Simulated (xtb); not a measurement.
# Two attempts at CH5B2F2N (SMILES CNB(F)BF)

Aim: energy and gradient of CH5B2F2N at GFN2-xTB (GBSA n-hexane).

Program for the calculation: xtb 6.7.1.

1 further run of the same task is left out (set aside as unsound or not needed).

## Step 1: Starting point

CH5B2F2N: 11 atoms, total charge 0, spin state singlet. SMILES: `CNB(F)BF`. The shape was relaxed beforehand at GFN2-xTB. This is one conformer, not always the lowest.

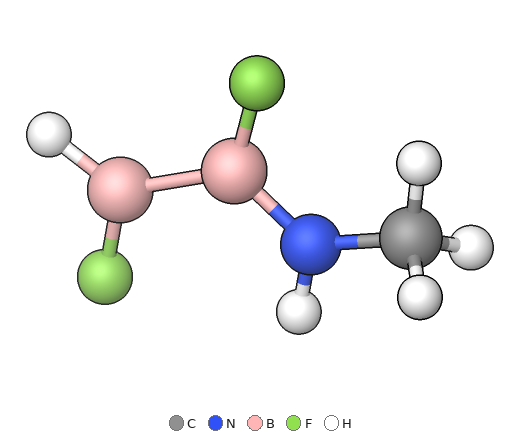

Viewed from a chosen angle; carbon grey, nitrogen blue, boron pink, fluorine green, hydrogen white.

## Step 2: First attempt

The input, xtb.inp:

```
$scc
   guess=gasteiger
$end
```

The input, struc.xyz:

```xyz
11

C     -1.626440    -0.192680    -0.784520
N     -0.418110     0.305490    -0.163620
B      0.681350    -0.428440     0.265500
F      0.599570    -1.762990     0.067730
B      2.025310     0.297620     0.986090
F      2.049520     1.618990     1.105560
H     -2.499170     0.036760    -0.168050
Zz    -1.545660    -1.270970    -0.896750
H     -1.767310     0.259120    -1.769120
H     -0.420850     1.308000    -0.046200
H      2.987290    -0.227800     1.424080
```

Command:

```bash
$ xtb struc.xyz --gfn2 --iterations 50 --input xtb.inp --grad --gbsa n-hexane > out.txt 2> xtb.err
```

The log of the run:

```text
* xtb version 6.7.1
########################################################################
[ERROR] Program stopped due to fatal error
-2- reading geometry input 'struc.xyz' failed
-1- Error: Cannot map symbol to atomic number
  --> struc.xyz:10:1-2
   |
10 | Zz    -1.545660    -1.270970    -0.896750
   | ^^ unknown element
   |
########################################################################
```

Standard error:

```text
ERROR STOP
Error termination. Backtrace:
abnormal termination of xtb
```

It took 0.047 s on 1 thread of Intel Xeon Platinum 8488C (Sapphire Rapids), shared host.

## Step 3: What went wrong

The program refused the input.

The telling line is `| ^^ unknown element`. What is wrong: the input names an element that the program doesn't know.

## Step 4: Try two

xtb.inp is that of step 2.

The input, geo.gen:

```
11 C
 C N B F H
   1  1     -1.62644000     -0.19268000     -0.78452000
   2  2     -0.41811000      0.30549000     -0.16362000
   3  3      0.68135000     -0.42844000      0.26550000
   4  4      0.59957000     -1.76299000      0.06773000
   5  3      2.02531000      0.29762000      0.98609000
   6  4      2.04952000      1.61899000      1.10556000
   7  5     -2.49917000      0.03676000     -0.16805000
   8  5     -1.54566000     -1.27097000     -0.89675000
   9  5     -1.76731000      0.25912000     -1.76912000
  10  5     -0.42085000      1.30800000     -0.04620000
  11  5      2.98729000     -0.22780000      1.42408000
```

Command:

```bash
$ xtb geo.gen --gbsa n-hexane --gfn 2 --grad --input xtb.inp > geo.out
```

The log of the run, cut to the lines that bear on the results:

```text
* xtb version 6.7.1
[...]
      * Solvation model:               GBSA
        Solvent                        n-hexane
[...]
        Solvent mass                       8.6180E+01 g/mol
[...]
          :  # basis functions                  29          :
[...]
          :  # electrons                        34          :
[...]
          :  Hamiltonian                  GFN2-xTB          :
[...]
          :  net charge                          0          :
          :  unpaired electrons                  0          :
[...]
   *** convergence criteria satisfied after 12 iterations ***
[...]
         ::                     SUMMARY                     ::
         :::::::::::::::::::::::::::::::::::::::::::::::::::::
         :: total energy             -19.656138668106 Eh    ::
         :: total w/o Gsasa/hb       -19.651506689446 Eh    ::
         :: gradient norm              0.006171002427 Eh/a0 ::
         :: HOMO-LUMO gap              3.129695698213 eV    ::
         ::.................................................::
         :: SCC energy               -19.802268246412 Eh    ::
         :: -> isotropic ES            0.069947537096 Eh    ::
         :: -> anisotropic ES          0.003175299199 Eh    ::
         :: -> anisotropic XC         -0.001563858958 Eh    ::
         :: -> dispersion             -0.004558612164 Eh    ::
         :: -> Gsolv                  -0.007220044705 Eh    ::
         ::    -> Gelec               -0.002588066045 Eh    ::
         ::    -> Gsasa               -0.009323267128 Eh    ::
         ::    -> Ghb                  0.000000000000 Eh    ::
         ::    -> Gshift               0.004691288468 Eh    ::
[...]
        17        2.0000           -0.3929415             -10.6925 (HOMO)
        18                         -0.2779273              -7.5628 (LUMO)
[...]
molecular dipole:
                 x           y           z       tot (Debye)
 q only:       -0.792       0.392      -0.307
   full:       -0.846       0.608      -0.311       2.763
molecular quadrupole (traceless):
[...]
          | TOTAL ENERGY              -19.656138668106 Eh   |
          | GRADIENT NORM               0.006171002427 Eh/α |
          | HOMO-LUMO GAP               3.129695698213 eV   |
           -------------------------------------------------
[...]
```

Standard error:

```text
normal termination of xtb
```

Wall time 0.035 s (1 thread of Intel Xeon Platinum 8488C (Sapphire Rapids), shared host).

## Step 5: Summary of results

Level: GFN2-xTB (GBSA n-hexane).

| quantity | value |
| --- | --- |
| total energy | -19.65614 Eh |
| dipole moment | 2.76 D |
| HOMO energy | -10.69 eV |
| LUMO energy | -7.56 eV |
| HOMO–LUMO gap | 3.13 eV |
| dispersion energy | -11.97 kJ/mol |
| solvent term in the energy | -19.0 kJ/mol |
| largest force on an atom | 0.220 eV/Å |
| mean polarisability (D4 model) | 49.3 bohr³ |
